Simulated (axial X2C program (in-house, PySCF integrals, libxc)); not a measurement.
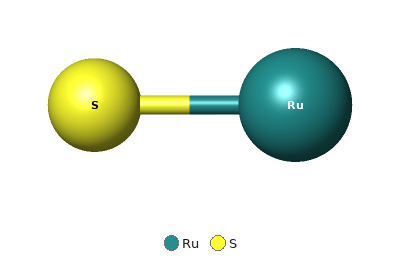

**Figure 1.** The molecule at the reference distance of 2.116 Å.

# Relativistic diatomic calculation for RuS⁺

RuS⁺, single determinant with Ω = 5/2. Computed at this level: BLYP, two-component X2C with atomic mean-field Coulomb and Gaunt terms, Ru dyall-cv3z, S dyall-av3z (cores contracted) (axial X2C program (in-house, PySCF integrals, libxc)).

The input:
```
{"zs": [44, 16], "q": 1, "bas": ["dyall-cv3z", "dyall-av3z"], "levels": ["PBE0", "HF", "BLYP"], "cc": true, "r0": 2.08, "thr": -2.0, "nmax": 90, "npts": 10, "nst": 2, "ntry": 6}
```

The line is the task of a batch: nuclear charges, charge, bases, the levels to run, a first guess of the distance and further settings. This report covers BLYP with spin-orbit coupling. The log is that of the reference distance 2.116 Å.

Hardware: 1 thread of Arm Neoverse V1, 112 GiB of memory available, shared host.

The run was one of a batch that the task file lists, launched with:
```bash
python <driver script> task.json out
```

Output:
```
two-component X2C + atomic mean field  BLYP
basis functions 212  fitting functions 988  grid points 5080
iter        total energy     max residual
   1      -4927.713607088     1.12e-01
   2      -4927.682595320     4.81e-02
   3      -4926.829771647     1.69e-01
   4      -4927.697172605     3.72e-02
   5      -4927.707101074     3.23e-02
   6      -4927.724972475     8.62e-03
   7      -4927.726536198     2.86e-03
   8      -4927.726681291     1.71e-03
   9      -4927.726735000     4.10e-04
  10      -4927.726737778     3.87e-05
  11      -4927.726735386     3.63e-04
  12      -4927.726737498     1.33e-04
  13      -4927.726737765     6.10e-05
  14      -4927.726737822     2.76e-05
  15      -4927.726737835     8.91e-06
  16      -4927.726737836     5.38e-07
converged
one-electron -7126.80178342  Coulomb 2185.73988798  exact exchange 0.00000000  xc functional -160.42489952  nuclear repulsion 176.05895864  atomic mean-field constant -2.29890152
```

The points of the curve:

```
R (Å)   E (hartree)  dipole (D; origin at the first atom, positive when the second is positive)  highest filled (eV)  lowest empty (eV)
1.841  −4927.692847                                                                        1.34               −11.62             −11.72
1.926  −4927.714234                                                                        1.26               −11.76             −11.67
1.989  −4927.722547                                                                        1.18               −11.86             −11.71
2.053  −4927.726269                                                                        1.07               −11.97             −11.81
2.116  −4927.726738                                                                        0.97               −12.05             −11.89
2.190  −4927.724444                                                                        0.89               −12.12             −11.95
2.264  −4927.720101                                                                        0.86               −12.17             −11.97
2.359  −4927.712531                                                                        0.94               −12.22             −11.92
2.476  −4927.701290                                                                        1.11               −12.26             −11.80
2.645  −4927.683511                                                                        1.41               −12.02             −11.61
```

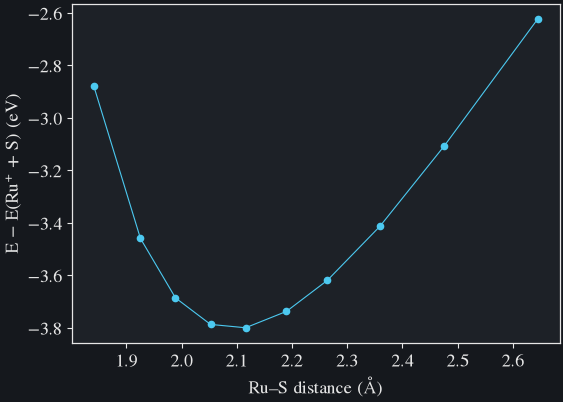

**Figure 2.** Energy at 10 bond lengths, for one set of occupations held fixed; the line joins the points. A polynomial of degree 6 through 9 points gives rₑ = 2.095 Å, ωₑ = 438.4 cm⁻¹, ωₑxₑ = 1.9 cm⁻¹ and Bₑ = 0.1579 cm⁻¹. The minimum lies 3.80 eV below Ru⁺ + S, each computed as one determinant at the same level.

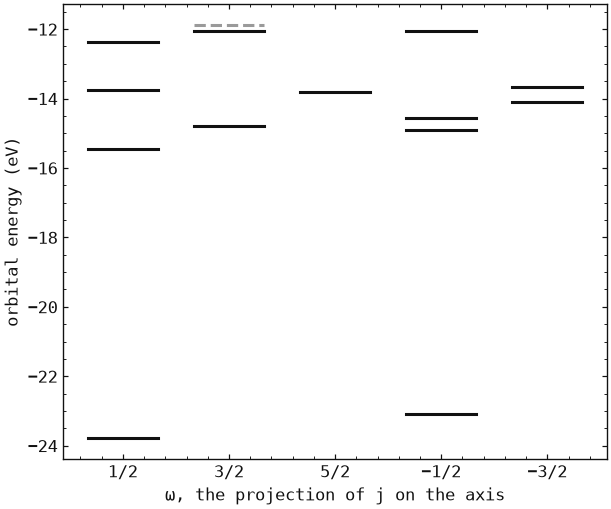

**Figure 3.** Orbital energies near the frontier at 2.12 Å, filled (solid) and empty (dashed). The highest filled spinor (3/2; 67 % Ru d, 26 % S p) lies at −12.05 eV, the lowest empty one (3/2; 65 % Ru d, 27 % S p) at −11.89 eV.

Key numbers:

- outcome: converged
- bond length rₑ: 2.095 Å
- ωₑ: 438.4 cm⁻¹
- energy at the minimum: −4927.72688 hartree
- depth below the fragments: 3.80 eV
- wall time: 6.6 s
- peak memory: 0.84 GiB

Notes:

To bear in mind: at some distances an empty level lies below a filled one, since the occupations are held fixed.
